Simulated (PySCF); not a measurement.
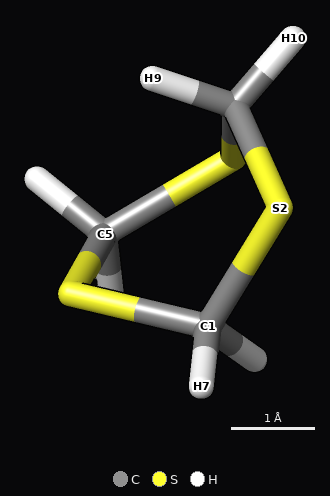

Fig. 1: The input geometry (stick view, seen at a tilt; atoms are numbered from 1 in the order of the input). Bond lengths as drawn: C–H 1.09 Å and C–S 1.81 to 1.83 Å.

## Run report: C3H6S3, geometry relaxation

C3H6S3, SMILES C1SCSCS1, computed with PBE0-D3(BJ)/def2-SVP geometry optimisation from the GFN2-xTB point and Hessian, gas phase (PySCF 2.14.0).

Log:
```
step      E/eV     max force
  0    -35687.34129   0.7951
  1    -35687.36948   0.1967
  2    -35687.37050   0.0601
  3    -35687.37066   0.0991
  4    -35687.37124   0.0082
```

Trajectory as extended XYZ (Å, eV, eV/Å), 5 frames, from step=0 to step=4:
```
12
Properties=species:S:1:pos:R:3:forces:R:3 step=0 energy=-35687.34129
C    -1.3892   -0.7848   -0.0893    0.7470   0.0270   0.2710
S    -0.0313   -2.0062   -0.1523    0.0010  -0.0020   0.0030
C     1.3678   -0.8373   -0.0329   -0.7390   0.0930  -0.2670
S     1.1304    0.6561   -1.0238    0.0370   0.0980  -0.0690
C     0.0255    1.5791    0.1003   -0.0010  -0.7030  -0.0460
S    -1.0920    0.5418    1.1023   -0.0410   0.0930   0.0820
H    -2.2811   -1.3215    0.2207   -0.3910  -0.1760   0.0580
H    -1.5218   -0.3469   -1.0775   -0.1860   0.1020  -0.3340
H     1.5072   -0.5515    1.0087    0.1830   0.0440   0.3420
H     2.2428   -1.3553   -0.4143    0.3870  -0.1800  -0.0800
H     0.6232    2.1557    0.8047    0.0810   0.2840   0.2870
H    -0.5636    2.2449   -0.5287   -0.0780   0.3210  -0.2450
12
Properties=species:S:1:pos:R:3:forces:R:3 step=1 energy=-35687.36948
C    -1.3813   -0.7958   -0.0839   -0.1720   0.0270  -0.0720
S    -0.0299   -2.0084   -0.1301   -0.0040   0.0150  -0.0050
C     1.3576   -0.8383   -0.0418    0.1720  -0.0080   0.0950
S     1.1358    0.6673   -1.0168   -0.0240  -0.0450   0.0140
C     0.0272    1.5774    0.1015   -0.0310   0.1830   0.0050
S    -1.1327    0.5675    1.0784    0.0410  -0.0570  -0.0420
H    -2.2875   -1.3357    0.2329    0.0690   0.0350  -0.0170
H    -1.5558   -0.3841   -1.0925    0.0230  -0.0400   0.0870
H     1.5550   -0.5643    1.0087   -0.0240  -0.0230  -0.0970
H     2.2439   -1.3590   -0.4376   -0.0690   0.0370   0.0240
H     0.6018    2.1576    0.8441   -0.0290  -0.0440  -0.0670
H    -0.5163    2.2898   -0.5449    0.0500  -0.0790   0.0740
12
Properties=species:S:1:pos:R:3:forces:R:3 step=2 energy=-35687.37050
C    -1.3837   -0.7867   -0.0841   -0.0120  -0.0130  -0.0400
S    -0.0319   -2.0024   -0.1779    0.0100  -0.0060   0.0130
C     1.3633   -0.8451   -0.0367    0.0070   0.0120  -0.0150
S     1.1679    0.6736   -0.9986   -0.0100  -0.0080   0.0150
C     0.0253    1.5793    0.0985    0.0580   0.0050   0.0150
S    -1.0934    0.5502    1.0948   -0.0210   0.0170   0.0200
H    -2.2816   -1.3295    0.2450    0.0190   0.0120  -0.0040
H    -1.5768   -0.3591   -1.0804    0.0030  -0.0060   0.0250
H     1.5371   -0.5883    1.0189   -0.0020  -0.0050  -0.0030
H     2.2513   -1.3656   -0.4230   -0.0130   0.0040   0.0000
H     0.5819    2.1951    0.8239   -0.0250  -0.0280  -0.0200
H    -0.5415    2.2524   -0.5624   -0.0140   0.0150  -0.0060
12
Properties=species:S:1:pos:R:3:forces:R:3 step=3 energy=-35687.37066
C    -1.3871   -0.7944   -0.0891    0.0810  -0.0010   0.0570
S    -0.0296   -2.0061   -0.1234   -0.0090  -0.0040  -0.0120
C     1.3633   -0.8360   -0.0374   -0.0750  -0.0120  -0.0130
S     1.1254    0.6607   -1.0201    0.0270   0.0360  -0.0170
C     0.0273    1.5799    0.1023   -0.0440  -0.0760  -0.0190
S    -1.1316    0.5636    1.0765   -0.0040   0.0170   0.0010
H    -2.2890   -1.3341    0.2284   -0.0290  -0.0170   0.0090
H    -1.5543   -0.3853   -1.0949   -0.0120   0.0130  -0.0460
H     1.5593   -0.5598    1.0085    0.0120   0.0110   0.0270
H     2.2437   -1.3569   -0.4367    0.0220  -0.0090  -0.0080
H     0.6083    2.1511    0.8404    0.0250   0.0320   0.0370
H    -0.5177    2.2913   -0.5367    0.0050   0.0090  -0.0160
12
Properties=species:S:1:pos:R:3:forces:R:3 step=4 energy=-35687.37124
C    -1.3849   -0.7923   -0.0864   -0.0050   0.0040  -0.0020
S    -0.0304   -2.0051   -0.1433    0.0000  -0.0030   0.0000
C     1.3619   -0.8394   -0.0380    0.0050   0.0010   0.0020
S     1.1432    0.6674   -1.0114   -0.0020  -0.0030  -0.0030
C     0.0267    1.5793    0.1008   -0.0040  -0.0010   0.0000
S    -1.1206    0.5610    1.0817    0.0040  -0.0050  -0.0010
H    -2.2854   -1.3334    0.2364    0.0000   0.0000  -0.0010
H    -1.5636   -0.3780   -1.0898   -0.0010   0.0000  -0.0010
H     1.5515   -0.5707    1.0119    0.0010   0.0000   0.0020
H     2.2455   -1.3599   -0.4331    0.0000   0.0000   0.0010
H     0.5976    2.1664    0.8366    0.0040   0.0060   0.0040
H    -0.5236    2.2788   -0.5474   -0.0010   0.0030  -0.0010
```

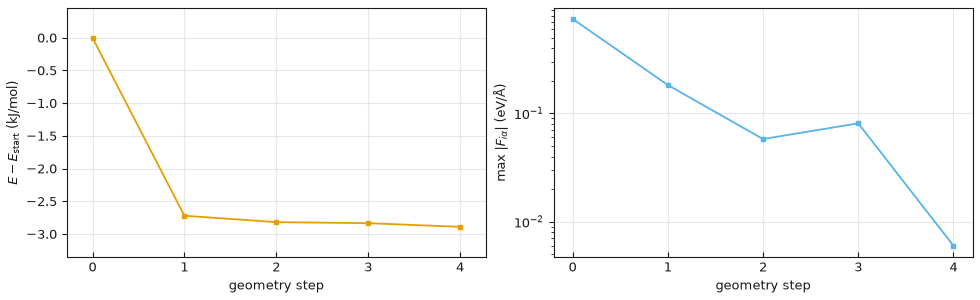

Fig. 2: Progress of the relaxation, step by step (steps are counted from 0).

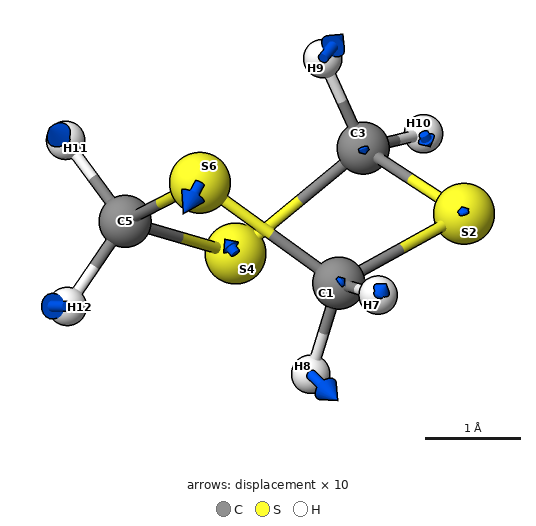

Fig. 3: The starting structure with the displacements as blue arrows, magnified 10 times (ball-and-stick view, seen at a tilt). The two geometries are laid on each other by the best rigid fit. The largest move after the best rigid fit is that of H12, 0.056 Å. Largest moves by element: H 0.056 Å, S 0.040 Å, C 0.009 Å. Among the contacts that change: C1–H7 1.086 → 1.099 Å, C1–S2 1.827 → 1.819 Å. Among the angles that change: H7–C1–H8 111.0° → 108.7°. The energy falls by 2.89 kJ/mol in 4 geometry steps. The largest force component goes from 0.75 to 0.006 eV/Å. (Atoms are counted from 1 in the order of the input.)

The run was set up as follows.

Input file:
```
{"job": {"xc": "PBE0", "basis": "def2-SVP", "kind": "refine"}, "charge": 0, "multiplicity": 1}
C     -1.389244    -0.784837    -0.089278
S     -0.031343    -2.006222    -0.152310
C      1.367758    -0.837282    -0.032887
S      1.130399     0.656057    -1.023807
C      0.025503     1.579095     0.100291
S     -1.091984     0.541795     1.102310
H     -2.281106    -1.321495     0.220676
H     -1.521787    -0.346871    -1.077499
H      1.507204    -0.551472     1.008719
H      2.242788    -1.355338    -0.414268
H      0.623248     2.155656     0.804726
H     -0.563592     2.244944    -0.528717
```

The first line tells a small driver script what to run in PySCF; the rest is the geometry in Å.

Run as:
```bash
OMP_NUM_THREADS=1 python <driver script> task.json out
```

Summary:

```json
{"quantity": "outcome", "value": "converged"}
{"quantity": "total energy", "value": "−1311.486714 hartree"}
{"quantity": "hardware", "value": "1 CPU thread, shared host"}
{"quantity": "wall time", "value": "75 s"}
{"quantity": "peak memory", "value": "0.61 GiB"}
```

Hardware: one thread of Intel Xeon Platinum 8488C. The machine was shared with other jobs.
